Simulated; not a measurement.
# Geometry relaxation of CH$_{7}$BO (part 2 of 2)

CH$_{7}$BO; RKS B3LYP-D4/cc-pVDZ. The input holds or restrains some coordinates. It belongs to a series of runs on one base structure; here: pulled along the bonds that form and break, towards end B.

Geometry of the input (Å):
```
B  0.0000  0.0000  0.0000
O  0.0000  0.0000  1.7600
H  -0.9095  -0.2814  2.0971
H  1.0305  0.0000  -0.5950
C  -1.3856  0.0000  -0.8000
H  -1.9458  -0.9305  -0.5708
H  -1.9898  0.8797  -0.4946
H  -1.1839  0.0508  -1.8903
H  0.0668  1.4124  0.4698
H  0.0544  1.1498  1.3187
```

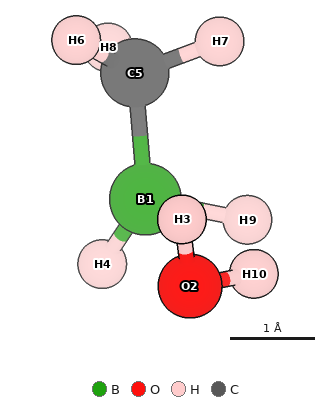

Fig. 1: The geometry at step 3 of the log (ball-and-stick view, seen at an oblique angle; atoms are numbered from 1 in the order of the input).

### The program's output, continued
```
relax step   6: F+E_penalty+E_count = -3874.34624942 eV  Δ(F+E_penalty+E_count) = -6.992e-2 eV  max|allowed force component| = 2.122e0 eV/Å  E_restraint = 0.01943323 eV  max|allowed force component, restraints' pulls added| = 2.447e0 eV/Å  Δτ_max = 0.1949 Å  (27 SCF iters, accepted)
  distance B 0 - H 8 = 1.2103 Å
  distance H 9 - O 1 = 1.0254 Å
  distance B 0 - O 1 = 2.5892 Å
  distance H 9 - H 8 = 1.8746 Å
these checks for a lower state are left out or cut short: starts, cluster_reference, orbital_swaps, neighbouring_geometries, increment
815 factors; integrals over basis functions are off by at most 6.6e-4 eV
mean field -3874.24418397 eV, -142.3758477040 hartree, gradient 1.2e-5 eV, S^2 0.000000; 0 other end points of the search recorded, 0 dependent functions left out
the calculation of the forces begins
reference -3874.24440119 eV, -142.3758556866 hartree; 13, 13 occupied and 64, 64 virtual orbitals, 815 factors
relax step   7: F+E_penalty+E_count = -3874.41350353 eV  Δ(F+E_penalty+E_count) = -6.725e-2 eV  max|allowed force component| = 6.921e-1 eV/Å  E_restraint = 0.01214260 eV  max|allowed force component, restraints' pulls added| = 5.300e-1 eV/Å  Δτ_max = 0.2000 Å  (27 SCF iters, accepted)
  distance B 0 - H 8 = 1.2023 Å
  distance H 9 - O 1 = 0.9886 Å
  distance B 0 - O 1 = 2.6007 Å
  distance H 9 - H 8 = 1.8707 Å
these checks for a lower state are left out or cut short: starts, cluster_reference, orbital_swaps, neighbouring_geometries, increment
815 factors; integrals over basis functions are off by at most 7.2e-4 eV
mean field -3874.27546121 eV, -142.3769971214 hartree, gradient 1.3e-5 eV, S^2 0.000000; 0 other end points of the search recorded, 0 dependent functions left out
the calculation of the forces begins
reference -3874.27567649 eV, -142.3770050326 hartree; 13, 13 occupied and 64, 64 virtual orbitals, 815 factors
relax step   8: F+E_penalty+E_count = -3874.44795086 eV  Δ(F+E_penalty+E_count) = -3.445e-2 eV  max|allowed force component| = 6.792e-1 eV/Å  E_restraint = 0.01105498 eV  max|allowed force component, restraints' pulls added| = 1.286e-1 eV/Å  Δτ_max = 0.2000 Å  (26 SCF iters, accepted)
  distance B 0 - H 8 = 1.1995 Å
  distance H 9 - O 1 = 0.9881 Å
  distance B 0 - O 1 = 2.5980 Å
  distance H 9 - H 8 = 1.8647 Å
815 factors; integrals over basis functions are off by at most 7.2e-4 eV
mean field evaluation 64: about -3866.7329 eV, gradient 6.0e1 eV
mean field -3874.27546121 eV, -142.3769971214 hartree, gradient 1.3e-5 eV, S^2 0.000000; 1 other end points of the search recorded, 0 dependent functions left out
the calculation of the forces begins
reference -3874.27567649 eV, -142.3770050326 hartree; 13, 13 occupied and 64, 64 virtual orbitals, 815 factors
Total energy: -3874.44816614 eV, -142.3833439103 hartree
Atom 0 at     0.107643     0.405912    -0.415242 Å, force    -0.141890    -0.353817     0.232317 eV/Å
Atom 1 at    -0.109672     0.045811     2.148493 Å, force    -0.003678     0.621997    -0.600778 eV/Å
Atom 2 at    -1.057382    -0.157693     2.075774 Å, force     0.106599     0.073984     0.019401 eV/Å
Atom 3 at     1.029415    -0.317481    -0.686429 Å, force     0.027170    -0.027922    -0.032283 eV/Å
Atom 4 at    -1.365104     0.032458    -0.792390 Å, force     0.128650     0.035170     0.064053 eV/Å
Atom 5 at    -1.593538    -1.035207    -0.650713 Å, force    -0.015365    -0.066315    -0.017622 eV/Å
Atom 6 at    -2.133327     0.647458    -0.300249 Å, force    -0.090566     0.011325    -0.020126 eV/Å
Atom 7 at    -1.457518     0.212560    -1.882825 Å, force    -0.021981     0.024329    -0.049990 eV/Å
Atom 8 at     0.359813     1.491161     0.029168 Å, force     0.111469     0.360424    -0.050128 eV/Å
Atom 9 at    -0.043230     0.955821     1.769314 Å, force    -0.100409    -0.679174     0.455157 eV/Å
Dipole moment:    -0.401236     0.140189    -0.063870 e Å
```

### Trajectory as extended XYZ (Å, eV, eV/Å), 8 frames, from step=1 to step=8
```
10
Properties=species:S:1:pos:R:3:forces:R:3 step=1 energy=-3872.66504
B     0.0000    0.0000    0.0000   -0.8275   3.2258   1.4128
O     0.0000    0.0000    1.7600   -1.3483  -2.6639   0.2527
H    -0.9095   -0.2814    2.0971    1.4759   0.4142  -0.5383
H     1.0305    0.0000   -0.5950    0.5940  -0.9738   0.5070
C    -1.3856    0.0000   -0.8000    0.3463  -0.4491   0.7442
H    -1.9458   -0.9305   -0.5708   -0.1795   0.1429  -0.2599
H    -1.9898    0.8797   -0.4946   -0.0447  -0.4160  -0.1702
H    -1.1839    0.0508   -1.8903   -0.1372  -0.0744   0.3019
H     0.0668    1.4124    0.4698    0.3743   1.6002  -2.2812
H     0.0544    1.1498    1.3187   -0.2533  -0.8059   0.0311
10
Properties=species:S:1:pos:R:3:forces:R:3 step=2 energy=-3873.15861
B    -0.0011    0.0909   -0.1019   -0.1961   3.8681   1.1771
O     0.0037    0.0013    1.9051    0.1261   1.1317  -1.5089
H    -0.9141   -0.2851    2.1037    0.3548   0.5878  -0.0544
H     1.0475   -0.0105   -0.6003    0.9839  -1.2987   0.1226
C    -1.3920   -0.0013   -0.8041   -0.3443  -0.5327   0.6060
H    -1.9471   -0.9308   -0.5723   -0.1100   0.0484  -0.3102
H    -1.9923    0.8758   -0.4969   -0.1944  -0.3747  -0.2487
H    -1.1877    0.0498   -1.8895   -0.1990  -0.0806   0.0557
H     0.0711    1.4211    0.2751    0.2070  -0.5187  -0.4750
H     0.0491    1.0693    1.4761   -0.6281  -2.8305   0.6357
10
Properties=species:S:1:pos:R:3:forces:R:3 step=3 energy=-3873.82562
B     0.0037    0.2028   -0.2393    0.0912   2.8551   0.9275
O     0.0153    0.0286    2.0331    0.0176   0.7914  -0.9702
H    -0.9147   -0.2719    2.1054    0.3984   0.6020  -0.0515
H     1.0691   -0.0338   -0.6062    1.1079  -1.4710  -0.2248
C    -1.4039   -0.0065   -0.8054   -0.5586  -0.3676   0.2412
H    -1.9485   -0.9339   -0.5754   -0.0125  -0.1386  -0.2635
H    -1.9978    0.8708   -0.5015   -0.3634  -0.3068  -0.2583
H    -1.1934    0.0473   -1.8896   -0.3623  -0.0783  -0.1610
H     0.0743    1.4017    0.1277    0.1837  -0.1708  -0.0450
H     0.0331    0.9758    1.6462   -0.5021  -1.7154   0.8058
10
Properties=species:S:1:pos:R:3:forces:R:3 step=4 energy=-3874.11200
B     0.0044    0.3426   -0.3747    1.9341  -0.4555   0.4694
O     0.0200    0.0289    2.1566   -0.2517  -0.7068  -0.1190
H    -0.9120   -0.2574    2.1092    0.3167   0.2230   0.0524
H     1.1485   -0.1322   -0.6309   -1.3816  -0.1139   0.1006
C    -1.4278   -0.0104   -0.8119    0.0677   0.2137  -0.0405
H    -1.9391   -0.9524   -0.5845    0.1924  -0.2154  -0.0998
H    -2.0401    0.8528   -0.5194   -0.5028  -0.2020  -0.2066
H    -1.2318    0.0417   -1.9030   -0.4801  -0.0573  -0.2623
H     0.0989    1.4438    0.0509    0.2241   0.8633   0.1442
H     0.0161    0.9234    1.8026   -0.1187   0.4510  -0.0383
10
Properties=species:S:1:pos:R:3:forces:R:3 step=5 energy=-3874.27633
B     0.0437    0.4282   -0.3421    0.5758  -0.7418  -0.4907
O    -0.0507   -0.0271    2.2037   -0.2745   0.7179  -0.9901
H    -1.0157   -0.1937    2.1392    0.5484   0.1960   0.0028
H     1.0690   -0.1922   -0.6232   -0.5813   0.0994   0.2902
C    -1.3913    0.0128   -0.7809   -0.0593   0.3144   0.0744
H    -1.7860   -0.9942   -0.5625    0.2273   0.0367  -0.0555
H    -2.1188    0.7890   -0.4817   -0.1692  -0.2765  -0.1124
H    -1.2733    0.0825   -1.8874   -0.2163  -0.0516  -0.0023
H     0.1779    1.5758   -0.0305    0.2035   0.3763   0.3587
H     0.0823    0.7996    1.6602   -0.2546  -0.6708   0.9250
10
Properties=species:S:1:pos:R:3:forces:R:3 step=6 energy=-3874.34625
B     0.0619    0.4247   -0.4201    0.0983  -0.4966   0.8869
O    -0.0276   -0.0488    2.1238   -0.2299   2.1219  -0.9442
H    -0.9970   -0.1637    2.1595    0.2778  -0.0445   0.0142
H     1.0547   -0.2484   -0.6131   -0.3041   0.0835  -0.1691
C    -1.3967    0.0169   -0.8112    0.1854   0.3786  -0.2614
H    -1.7404   -1.0079   -0.6009    0.2056  -0.0369  -0.0187
H    -2.1490    0.7480   -0.4683   -0.0564  -0.1500  -0.0516
H    -1.3417    0.1065   -1.9210   -0.2525  -0.0604  -0.0255
H     0.2336    1.5302    0.0417    0.1263   0.2319  -0.2326
H     0.0393    0.9233    1.8046   -0.0505  -2.0275   0.8021
10
Properties=species:S:1:pos:R:3:forces:R:3 step=7 energy=-3874.41350
B     0.1010    0.3882   -0.3924    0.0197  -0.0772  -0.3836
O    -0.0587    0.0916    2.1864   -0.3360   0.5666  -0.6921
H    -0.9824   -0.2135    2.2526    0.2154   0.0831  -0.0173
H     1.0008   -0.3510   -0.7101   -0.0038  -0.0220   0.1628
C    -1.3636    0.0620   -0.8455   -0.1807  -0.1655   0.2757
H    -1.5847   -1.0069   -0.6945   -0.0449  -0.1402  -0.0883
H    -2.1629    0.6369   -0.3467    0.0459   0.1131  -0.1023
H    -1.4672    0.2262   -1.9437    0.1577   0.0502   0.2360
H     0.4014    1.4711    0.0350    0.0299   0.2277   0.0856
H    -0.1468    0.9762    1.7537    0.0969  -0.6358   0.5235
10
Properties=species:S:1:pos:R:3:forces:R:3 step=8 energy=-3874.44795
B     0.1076    0.4059   -0.4152   -0.1419  -0.3538   0.2323
O    -0.1097    0.0458    2.1485   -0.0037   0.6220  -0.6008
H    -1.0574   -0.1577    2.0758    0.1066   0.0740   0.0194
H     1.0294   -0.3175   -0.6864    0.0272  -0.0279  -0.0323
C    -1.3651    0.0325   -0.7924    0.1286   0.0352   0.0641
H    -1.5935   -1.0352   -0.6507   -0.0154  -0.0663  -0.0176
H    -2.1333    0.6475   -0.3002   -0.0906   0.0113  -0.0201
H    -1.4575    0.2126   -1.8828   -0.0220   0.0243  -0.0500
H     0.3598    1.4912    0.0292    0.1115   0.3604  -0.0501
H    -0.0432    0.9558    1.7693   -0.1004  -0.6792   0.4552
```

### Summary

| quantity | value |
| --- | --- |
| outcome | converged under the restraints of the input |
| total energy | −3874.4482 eV |
| mean-field energy | −3874.2757 eV |
| largest force (length of the vector) at the end, held atoms and coordinates included | 0.865 eV/Å |
| hardware | 1 thread of Arm Neoverse V2, 24 GiB of memory available, shared host |
| wall time | 18 s |
| peak memory | 0.13 GiB |
